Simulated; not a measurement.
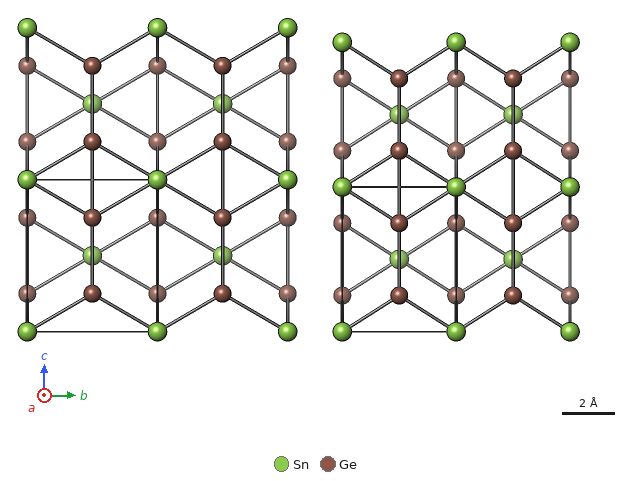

Two geometries of solid SnGe$_{2}$ (a generated structure, set up in I4/mmm) (coarse preliminary run), drawn at one scale. One is the start of a relaxation, the other its converged end. The picture is a ball-and-stick view of the conventional cell (2 times the calculation's cell), repeated 1 × 2 × 2 with one cell outlined, seen along the a axis. Lengths and directions refer to the drawn axes.

The calculation used an electronic-structure code, DFT PBE, scalar-relativistic, plane waves, PAW. (plane-wave cutoff 420 eV; k-point mesh 6 × 6 × 6; occupations gaussian; smearing width 0.1 eV; no spin polarisation; cell and atoms relaxed; force threshold 0.04 eV/Å; at most 70 steps)

**Which of the two is the end point?**

The left one is the relaxed one. Over 5 accepted moves (7 points after the start) the energy falls by 565 meV per atom. All forces vanish by symmetry, so only the cell relaxes. The pressure goes from 32.89 to 0.12 GPa. At 2 points the geometry stayed and the basis and grid were re-selected for the new cell (energy shift of 11.6 meV per atom at most each time). No atom moves by more than 0.005 Å relative to the cell. The volume changes by +37.3 %, with a = b 4.458 → 5.097 Å (+14.3 %), c 5.665 → 5.949 Å (+5.0 %). Some distances before and after: Ge–Sn 2.641 → 2.951 Å, Ge–Ge 2.832 → 2.974 Å. Bond angles that change, for instance: Sn–Ge–Sn 115.1° → 119.5°, Sn–Ge–Ge 122.4° → 120.3°, Sn–Ge–Ge 57.6° → 59.7°. The space group stays I4/mmm (No. 139). The run took 51 s on 1 thread of Intel(R) Xeon(R) Processor @ 2.50GHz (Skylake/Cascade Lake) (shared host), peak memory 0.41 GiB.
